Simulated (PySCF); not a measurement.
**F4H7N: density, localisation and related maps**

```yaml
atoms:
  - { symbol: N, position_ang: [0.5643, 0.3882, -0.4956] }
  - { symbol: H, position_ang: [0.4670, 1.2795, -0.0010] }
  - { symbol: H, position_ang: [-0.3090, -0.1328, -0.4855] }
  - { symbol: H, position_ang: [1.3483, -0.1701, -0.1041] }
  - { symbol: F, position_ang: [1.6554, 1.3201, -2.5942] }
  - { symbol: H, position_ang: [0.8725, 0.6622, -1.4862] }
  - { symbol: F, position_ang: [2.9071, -0.8786, -0.1347] }
  - { symbol: H, position_ang: [3.3012, -0.5158, -0.9499] }
  - { symbol: F, position_ang: [1.0080, 3.0897, -1.0463] }
  - { symbol: H, position_ang: [1.3459, 2.5591, -1.7726] }
  - { symbol: F, position_ang: [3.6202, 0.1522, -2.1913] }
  - { symbol: H, position_ang: [2.8028, 0.7086, -2.4482] }
```

Geometry: PBE0-D3(BJ)/def2-SVPD.

Method: PySCF, wB97M-D3(BJ)/def2-SVPD, SCF density, gas phase.

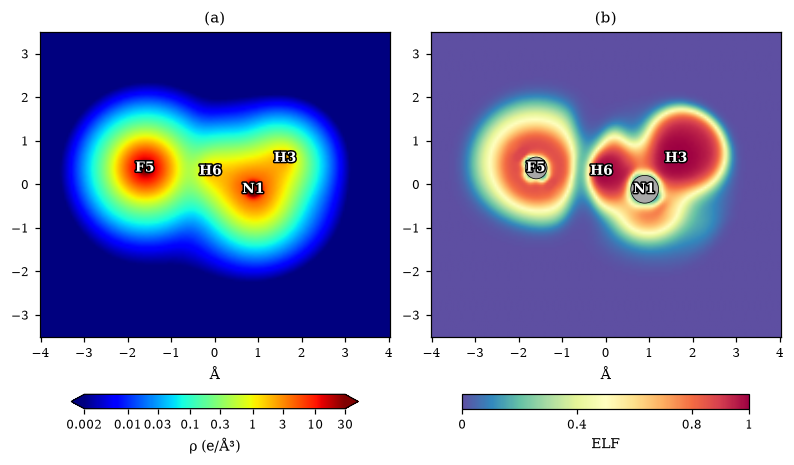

Figure 1. (a) electron density; (b) ELF on the plane of atoms H3, N1 and H6. Grey discs cover the atomic cores in the ELF map.

Question: What do the fields say about this system?

Answer:
- Atoms in the plane: N, H and F.
- N–H (1.02 Å): ρ at the midpoint is about 2.9 e/Å³; the ELF climbs to about 1 towards the hydrogen, as it does in any bond to H (a covalent bond by its length).

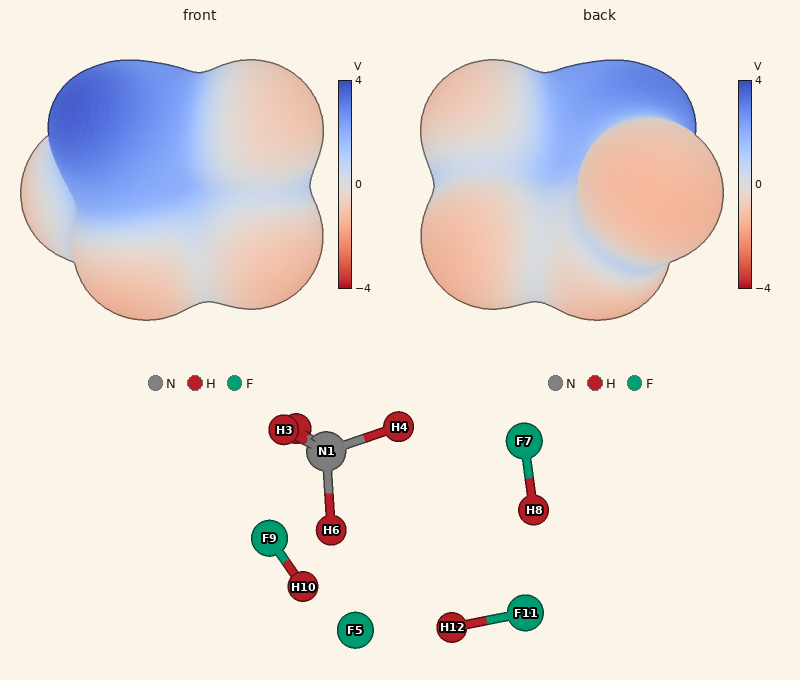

Figure 2. The molecular electrostatic potential painted on the density surface at 0.002 e/bohr³, seen from the front and from behind; the colour scale runs from red (negative) to blue (positive). The bare structure is drawn below in the same view.

Question: Describe the electrostatic potential map.

Answer: The most negative region (about −1.3 V, or −30 kcal/mol for a unit charge) lies over F5, F9 and F11, the most positive (about +3.6 V, or +83 kcal/mol for a unit charge) over H3.

Question: How polar is the complex by this calculation?

Answer: Its dipole moment is 5.57 D.

Time and hardware: the PySCF run behind this (12 atoms in its input) took 55 s of wall time on one thread of Arm Neoverse V1, with a peak memory of 0.75 GiB. The host was shared with other jobs, which can slow a run.
